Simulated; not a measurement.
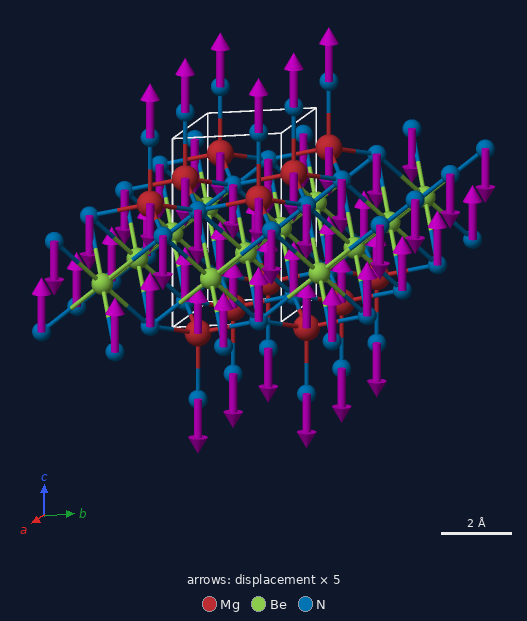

A relaxation of a crystal of Mg$_{2}$BeN$_{2}$ (a generated structure, set up in P-3m1) (coarse preliminary run). The starting structure is drawn; purple arrows show the displacements (the part carried along by the change of the cell is left out), 5 times their true length.

A ball-and-stick model of the cell of the calculation, repeated 3 × 2 × 1 with one cell outlined, seen slightly off an axis.

Method: DFT PBEsol, scalar-relativistic, plane waves, PAW.

Input
```yaml
crystal:
  lattice:
    - [3.1774130356, 0.0, 0.0]
    - [-1.5887065178, 2.7517204071, 0.0]
    - [0.0, 0.0, 5.58092418]
  atoms:
    - { symbol: Mg, position: [0.6666666667, 0.3333333333, 0.868604] }
    - { symbol: Mg, position: [0.3333333333, 0.6666666667, 0.131396] }
    - { symbol: Be, position: [0.0, 0.0, 0.5] }
    - { symbol: "N", position: [0.6666666667, 0.3333333333, 0.220537] }
    - { symbol: "N", position: [0.3333333333, 0.6666666667, 0.779463] }
basis:
  ecutwfc: 420
kpoints:
  mp_grid: { grid: [9, 9, 4] }
hamiltonian:
  xc: pbesol
scf:
  occupations: { method: gaussian, width: 0.1 }
output:
  forces: true
  stress: true
  eigenvalues: true
relax:
  adjacent_minimum: "off"
  f_tol: 0.05
  max_steps: 80
  cell: { stress_tol: 0.5 }
```

> What happened in the run?

The largest moves relative to the cell, 0.32 Å, are those of N4 and N5. N5 goes along −c. By element the largest moves are N 0.32 Å, Mg 0.29 Å. Be stays in place. Cell: a = b 3.177 → 3.358 Å (+5.7 %), c 5.581 → 5.088 Å (−8.8 %). Volume +1.8 %. Near-neighbour distances that change, for instance: Mg1–N4 1.964 → 2.398 Å, Mg1–Mg2 2.349 → 2.720 Å, Be3–N4 2.408 → 2.229 Å, Mg1–N5 1.901 → 1.999 Å. The space group stays P-3m1 (No. 164). The energy falls by 480 meV per atom in 6 accepted moves (8 points after the start). Largest force component: 4 eV/Å at the start, 0.0041 eV/Å at the end. The pressure goes from 24.12 to 0.01 GPa. The SCF was repeated twice at an unchanged geometry on a basis and grid sized afresh for the cell, which shifted the energy by 2.4 meV per atom at most.

Cost: the PBEsol cell relaxation behind this (5 atoms in its input) took 19 s on one thread (processor not recorded). The program was a development build.
